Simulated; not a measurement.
# CH₆AlNO: what the fields show

The calculation's input:

```
crystal:
  periodic: [false, false, false]
  atoms:
    - {symbol: Al, position_ang: [-0.496784, -0.934439, -0.642661]}
    - {symbol: N, position_ang: [0.486576, 0.399890, -0.043899]}
    - {symbol: C, position_ang: [0.293591, 1.158842, 1.172107]}
    - {symbol: H, position_ang: [-1.754711, -1.427982, 0.175990]}
    - {symbol: O, position_ang: [-0.019571, -1.635996, -2.113961]}
    - {symbol: H, position_ang: [1.289230, 0.712822, -0.568690]}
    - {symbol: H, position_ang: [0.124385, 2.225060, 0.978596]}
    - {symbol: H, position_ang: [1.145755, 1.076478, 1.857629]}
    - {symbol: H, position_ang: [-0.584463, 0.788157, 1.707974]}
    - {symbol: H, position_ang: [-0.484006, -2.362733, -2.523083]}
basis:
  gaussian: {orbitals: def2-TZVPP}
hamiltonian: {xc: pbe0, dispersion: d4}
output: {orbitals: {seedname: orbitals}}
```

Command:

```sh
dft run in.yaml --threads 4 --pin off --events-out ev --progress --plain --max-ram 9574MiB
```

The reactant side of a reaction path; geometry: PBE0-D4/def2-TZVP.

Theory: RKS PBE0-D4/def2-TZVPP.

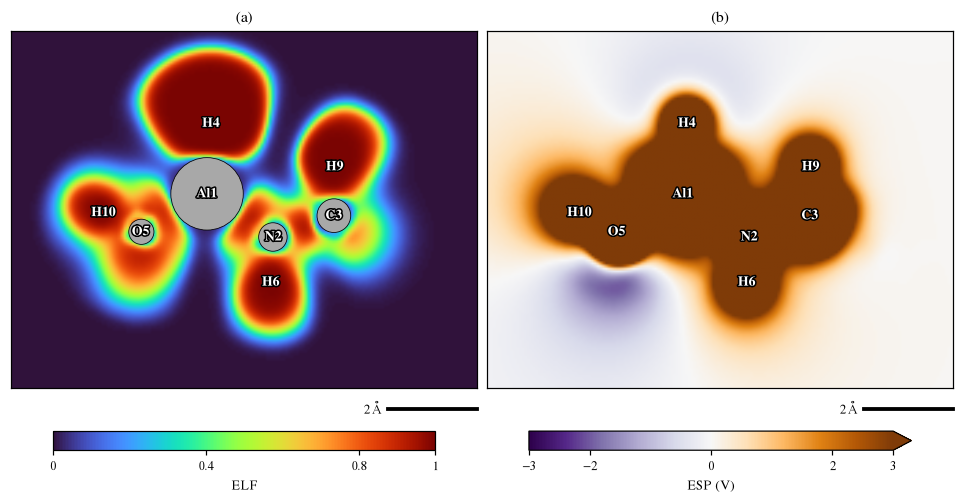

Figure 1. (a) electron localisation function; (b) electrostatic potential on the plane of atoms Al1, N2 and H6. Grey discs cover the atomic cores in the ELF map.

**What does the map show?**

- Atoms in the plane: Al, N, C, H and O.
- C–N (1.45 Å): the ELF peaks at about 0.90 between the atoms (a covalent bond).
- Al–O (1.70 Å): the ELF peaks at about 0.85 in the valence shell of O, 0.6 Å from its nucleus, and is about 0.50 at the midpoint.
- Al–N (1.76 Å): the ELF peaks at about 0.90 in the valence shell of N, 0.7 Å from its nucleus, and is about 0.65 at the midpoint.
- O–H (0.95 Å): the ELF climbs to about 1 towards the hydrogen, as it does in any bond to H (a covalent bond by its length).
- N–H (1.01 Å): the ELF climbs to about 1 towards the hydrogen: a covalent bond by its length.
- The ELF also peaks beside O5, away from the bonds: lone-pair regions.
- In this plane, outside the dense part of the molecule, the potential is most negative (−2.0 V) near O5.

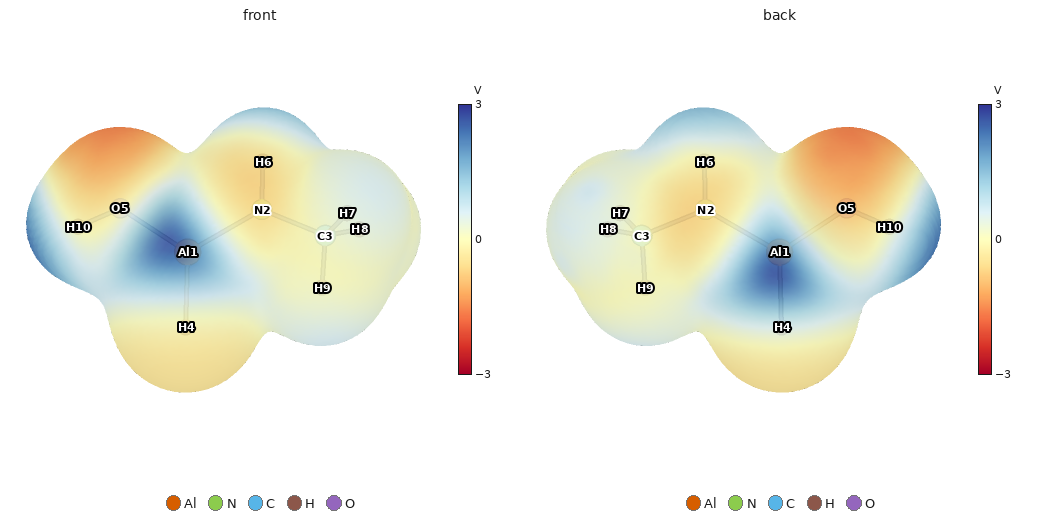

Figure 2. The electrostatic potential painted on the density surface at 0.002 e/bohr³, seen from the front and from behind; the colour scale runs from red (negative) to blue (positive).

**Where is the surface potential most negative and most positive?**

The most negative region (about −1.5 V) lies over O5, the most positive (about +2.5 V) over Al1. O5 is a likely acceptor of a hydrogen bond.

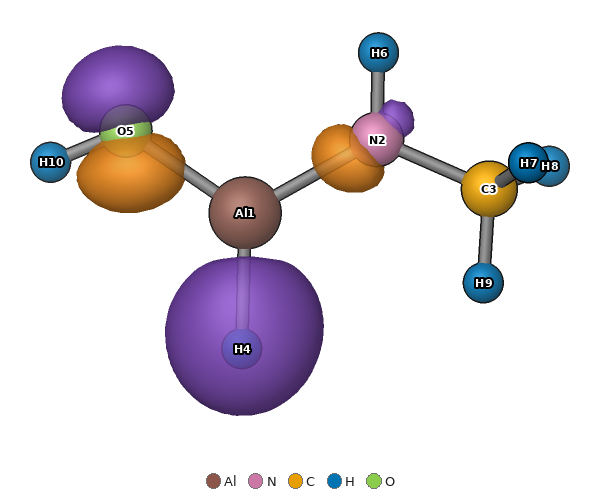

Figure 3. The HOMO−1 at ±0.2 Å⁻³ᐟ² (orange and purple are the two phases), seen across its widest extent.

**Where does this orbital lie, and at what energy?**

It lies mainly on H4 (about 35 %), O5 (about 30 %) and Al1 (about 25 %). Its energy is −8.61 eV.

A run of the PBE0-D4/def2-TZVPP calculation behind this (10 atoms in its input) needed 5.5 s of wall time on 4 threads of Intel Xeon at 2.5 GHz. The host was shared, so the time is rough. The program was a development build.
